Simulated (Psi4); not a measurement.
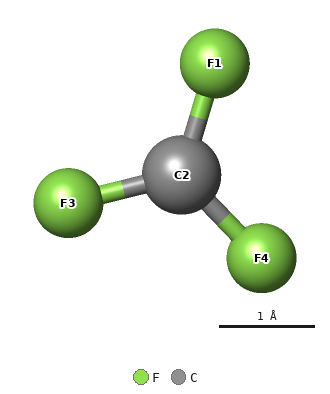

**Figure 1.** The structure (ball-and-stick view, seen on its broad side; atoms are numbered from 1 in the order of the input). Bond lengths as drawn: C–F 1.23 Å.

# Single-point calculation of CF3 (charge +1)

- system: CF3, charge +1
- method: r2SCAN/cc-pVTZ, RKS (Psi4 1.11)

The geometry comes from this level: PBE0-D4/def2-TZVP.

**Input file (job.py)**
```python
import psi4

psi4.set_memory('1600 MB')
psi4.set_num_threads(1)
psi4.core.set_output_file('run.log', False)

geom = psi4.geometry("""
1 1
F      0.698600    -0.114600     1.005400
C      0.000000     0.000000     0.000000
F     -0.609500    -0.973400    -0.439400
F     -0.089000     1.088000    -0.566000
symmetry c1
""")

psi4.set_options({
    'basis': 'cc-pVTZ',
    'reference': 'rks',
    'scf_type': 'df',
    'guess': 'sadno',
})

E, wfn = psi4.energy('r2scan', molecule=geom, return_wfn=True)
print('E =', round(E, 9))
```

Run on 1 thread of Intel Xeon (Granite Rapids), 16 GiB of memory available, shared host.

Command:
```bash
python job.py
```

**The program's output**
```
=> Loading Basis Set <=

    Name: CC-PVTZ
    Role: ORBITAL
    Keyword: BASIS

         ---------------------------------------------------------
                                   SCF
                              RKS Reference
                        1 Threads,   1525 MiB Core
         ---------------------------------------------------------

  ==> Geometry <==

    Molecular point group: c1
    Full point group: C1

    Geometry (in Angstrom), charge = 1, multiplicity = 1:

       Center              X                  Y                   Z               Mass
    ------------   -----------------  -----------------  -----------------  -----------------
         F            0.698572464171    -0.114600000000     1.005400000000    18.998403162730
         C           -0.000027535829    -0.000000000000     0.000000000000    12.000000000000
         F           -0.609527535829    -0.973400000000    -0.439400000000    18.998403162730
         F           -0.089027535829     1.088000000000    -0.566000000000    18.998403162730

  Running in c1 symmetry.

  Rotational constants: A =      0.39125  B =      0.39120  C =      0.19561 [cm^-1]
  Rotational constants: A =  11729.33360  B =  11727.96025  C =   5864.32344 [MHz]
  Nuclear repulsion =  130.092792016670501

  Charge       = 1
  Multiplicity = 1
  Electrons    = 32
  Nalpha       = 16
  Nbeta        = 16

  ==> Algorithm <==

  SCF Algorithm Type is DF.
  DIIS enabled.
  MOM disabled.
  Fractional occupation disabled.
  Guess Type is SADNO.
  Energy threshold   = 1.00e-06
  Density threshold  = 1.00e-06
  Integral threshold = 1.00e-12

  ==> Primary Basis <==

  Basis Set: CC-PVTZ
    Blend: CC-PVTZ
    Number of shells: 40
    Number of basis functions: 120
    Number of Cartesian functions: 140
    Spherical Harmonics?: true
    Max angular momentum: 3

  ==> DFT Potential <==

   => LibXC <=

    Version 7.1.2

   => Composite Functional: R2SCAN <=

    r2SCAN Meta-GGA XC Functional  (0.1021/acs.jpclett.0c02405)

    Deriv               =              1
    GGA                 =           TRUE
    Meta                =           TRUE

    Exchange Hybrid     =          FALSE
    MP2 Hybrid          =          FALSE

   => Exchange Functionals <=

    1.0000   XC_MGGA_X_R2SCAN

   => Correlation Functionals <=

    1.0000   XC_MGGA_C_R2SCAN

   => LibXC Density Thresholds  <==

    XC_MGGA_C_R2SCAN:  1.00E-15
    XC_MGGA_X_R2SCAN:  1.00E-11

   => Molecular Quadrature <=

    Radial Scheme          =       TREUTLER
    Pruning Scheme         =           NONE
    Nuclear Scheme         =       TREUTLER

    Blocking Scheme        =         OCTREE
    BS radius alpha        =              1
    Pruning alpha          =              1
    Radial Points          =             75
    Spherical Points       =            302
    Total Points           =          87378
    Total Blocks           =            710
    Max Points             =            255
    Max Functions          =            120
    Weights Tolerance      =       1.00E-15

   => Loading Basis Set <=

    Name: (CC-PVTZ AUX)
    Role: JKFIT
    Keyword: DF_BASIS_SCF

  ==> Integral Setup <==

  DFHelper Memory: AOs need 0.038 GiB; user supplied 0.494 GiB.
  SCF_SUBTYPE=INCORE selected. In-core MEM_DF algorithm will be used.
  Using in-core AOs.

  ==> MemDFJK: Density-Fitted J/K Matrices <==

    J tasked:                   Yes
    K tasked:                    No
    wK tasked:                   No
    Memory [MiB]:               505
    Algorithm:                 Core
    Schwarz Cutoff:           1E-12
    Mask sparsity (%):       0.0000
    Fitting Condition:        1E-10

   => Auxiliary Basis Set <=

  Basis Set: (CC-PVTZ AUX)
    Blend: CC-PVTZ-JKFIT
    Number of shells: 100
    Number of basis functions: 316
    Number of Cartesian functions: 384
    Spherical Harmonics?: true
    Max angular momentum: 4

  Cached 100.0% of DFT collocation blocks in 0.624 [GiB].

  Minimum eigenvalue in the overlap matrix is 4.5701104540E-03.
  Reciprocal condition number of the overlap matrix is 9.8553344871E-04.
    Using symmetric orthogonalization.

  ==> Pre-Iterations <==

   -------------------------------------------------------
    Irrep   Nso     Nmo     Nalpha   Nbeta   Ndocc  Nsocc
   -------------------------------------------------------
     A        120     120      16      16      16       0
   -------------------------------------------------------
    Total     120     120      16      16      16       0
   -------------------------------------------------------

  ==> Iterations <==

                           Total Energy        Delta E     RMS |[F,P]|

   @DF-RKS iter   1:  -335.96301217645396   -3.35963e+02   1.85518e-02 ADIIS/DIIS
   @DF-RKS iter   2:  -335.83319298096876    1.29819e-01   1.78846e-02 ADIIS/DIIS
   @DF-RKS iter   3:  -336.99463869563112   -1.16145e+00   7.57655e-03 ADIIS/DIIS
   @DF-RKS iter   4:  -337.21575691842315   -2.21118e-01   2.27090e-03 ADIIS/DIIS
   @DF-RKS iter   5:  -337.23251432583845   -1.67574e-02   1.17735e-04 ADIIS/DIIS
   @DF-RKS iter   6:  -337.23257877256322   -6.44467e-05   1.74823e-05 DIIS
   @DF-RKS iter   7:  -337.23257991838250   -1.14582e-06   1.67579e-06 DIIS
   @DF-RKS iter   8:  -337.23257991855678   -1.74282e-10   1.71006e-06 DIIS
   @DF-RKS iter   9:  -337.23257993108757   -1.25308e-08   5.33060e-08 DIIS
  Energy and wave function converged.

  ==> Post-Iterations <==

   Electrons on quadrature grid:
      Ntotal   =   32.0000055975 ; deviation = 5.597e-06

    Orbital Energies [Eh]
    ---------------------

    Doubly Occupied:

       1A    -24.919995     2A    -24.919991     3A    -24.919990
       4A    -10.696982     5A     -1.697042     6A     -1.607822
       7A     -1.607818     8A     -1.014513     9A     -0.946257
      10A     -0.946252    11A     -0.909793    12A     -0.791099
      13A     -0.791090    14A     -0.780822    15A     -0.780820
      16A     -0.737277

    Virtual:

      17A     -0.412463    18A     -0.249945    19A     -0.045203
      20A     -0.045182    21A      0.008478    22A      0.010581
      23A      0.054811    24A      0.054814    25A      0.379430
      26A      0.379437    27A      0.395268    28A      0.416871
      29A      0.416880    30A      0.513650    31A      0.513655
      32A      0.558256    33A      0.558296    34A      0.578983
      35A      0.614882    36A      0.675241    37A      0.866153
      38A      0.866165    39A      1.242449    40A      1.285235
      41A      1.285247    42A      1.472094    43A      1.472122
      44A      1.483914    45A      1.580320    46A      1.580368
      47A      1.582242    48A      1.752504    49A      1.792646
      50A      1.967696    51A      2.032233    52A      2.032273
      53A      2.146534    54A      2.146599    55A      2.150727
      56A      2.218504    57A      2.218506    58A      2.592444
      59A      2.592456    60A      2.673033    61A      2.673051
      62A      2.877531    63A      3.113310    64A      3.113347
      65A      3.129152    66A      3.129213    67A      3.143355
      68A      3.143391    69A      3.146298    70A      3.263013
      71A      3.509005    72A      4.443326    73A      4.443387
      74A      4.452131    75A      4.452227    76A      4.513994
      77A      4.597479    78A      4.814736    79A      5.809552
      80A      5.809572    81A      6.508599    82A      6.557809
      83A      6.557895    84A      6.558235    85A      6.558349
      86A      6.558672    87A      6.562148    88A      6.645044
      89A      6.645060    90A      6.771505    91A      6.771538
      92A      6.800866    93A      6.937367    94A      6.937416
      95A      6.974290    96A      6.999625    97A      7.279109
      98A      7.279154    99A      7.358312   100A      7.358320
     101A      7.919307   102A      7.978313   103A      8.023719
     104A      8.023737   105A      8.109608   106A      8.115252
     107A      8.115450   108A      8.448642   109A      8.586393
     110A      8.586417   111A      8.587476   112A      8.749211
     113A      8.749290   114A      8.803709   115A      8.803780
     116A      9.168186   117A      9.762521   118A     11.488661
     119A     11.488868   120A     12.476621

    Final Occupation by Irrep:
              A
    DOCC [    16 ]
    NA   [    16 ]
    NB   [    16 ]

  @DF-RKS Final Energy:  -337.23257993108757

   => Energetics <=

    Nuclear Repulsion Energy =            130.0927920166705007
    One-Electron Energy =                -715.0473999588762126
    Two-Electron Energy =                 284.0610861900937607
    DFT Exchange-Correlation Energy =     -36.3390581789756340
    Empirical Dispersion Energy =           0.0000000000000000
    VV10 Nonlocal Energy =                  0.0000000000000000
    Total Energy =                       -337.2325799310875709

Computation Completed

Properties will be evaluated at   0.000000,   0.000000,   0.000000 [a0]

Properties computed using the SCF density matrix

 Multipole Moments:

 ------------------------------------------------------------------------------------
     Multipole            Electronic (a.u.)      Nuclear  (a.u.)        Total (a.u.)
 ------------------------------------------------------------------------------------

 L = 1.  Multiply by 2.5417464519 to convert [e a0] to [Debye]
 Dipole X            :         -0.0000308           -0.0000164           -0.0000472
 Dipole Y            :          0.0000128            0.0000000            0.0000128
 Dipole Z            :         -0.0000046            0.0000000           -0.0000046
 Magnitude           :                                                    0.0000491

 ------------------------------------------------------------------------------------

	total time  =          4 seconds =       0.07 minutes
```

**Standard output**
```
E = -337.232579931
```

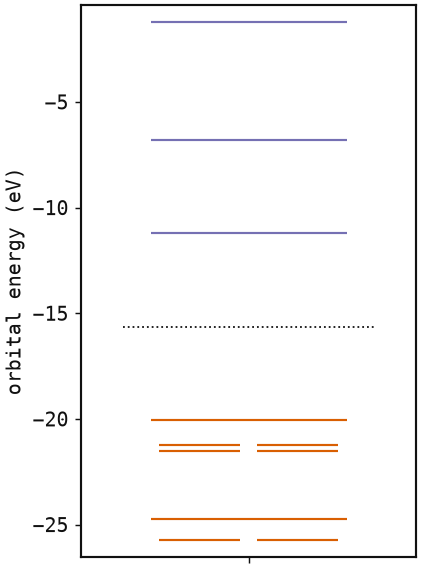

**Figure 2.** Orbital energies near the frontier; the dotted line parts filled from empty levels, and levels within 0.02 eV of each other stand side by side. Highest filled −20.06 eV, lowest empty −11.22 eV, 8.84 eV apart.

**Key numbers**

| quantity | value |
| --- | --- |
| outcome | converged |
| total energy | −337.232580 hartree |
| basis functions | 120 |
| HOMO | −20.06 eV |
| LUMO | −11.22 eV |
| wall time | 5.4 s |
| peak memory | 0.88 GiB |
